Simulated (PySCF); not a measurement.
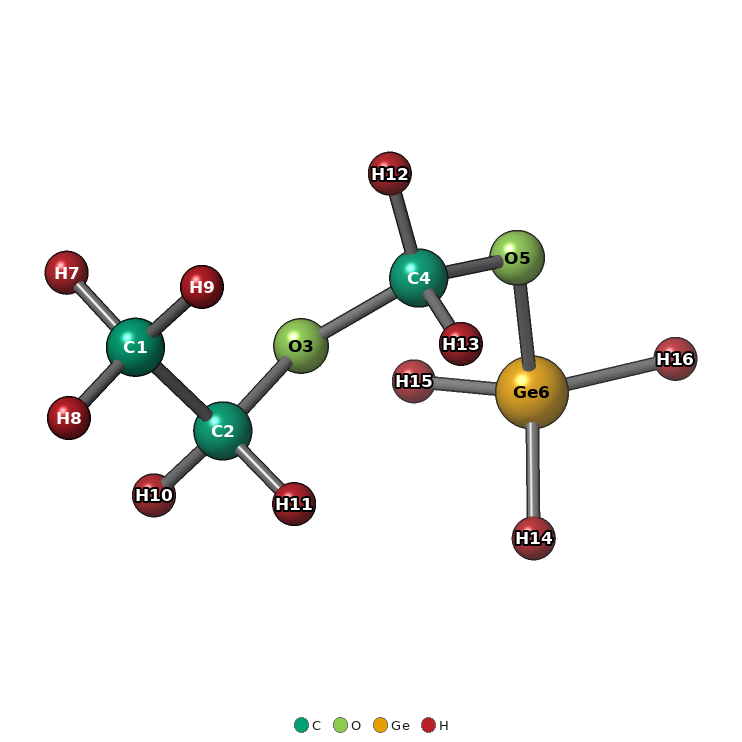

Computed geometry: PBE0-D3(BJ)/def2-SVP optimisation. No frequency run is at hand to confirm it as a minimum. Properties computed with delta-SCF UKS SCAN, pcX-2 on the ionised atom, pcseg-1 elsewhere, spin-free X2C (PySCF 2.14.0).

Give the core-electron binding energies (to vacuum) of C1 1s, C2 1s, O3 1s, C4 1s, O5 1s.

| atom | level | binding energy (eV) |
| --- | --- | --- |
| C1 | 1s | 290.9 |
| C2 | 1s | 292.3 |
| O3 | 1s | 538.4 |
| C4 | 1s | 293.5 |
| O5 | 1s | 537.6 |

Run time: the PySCF run behind this (16 atoms in its input) took 58 s of wall time on one thread (processor not recorded).
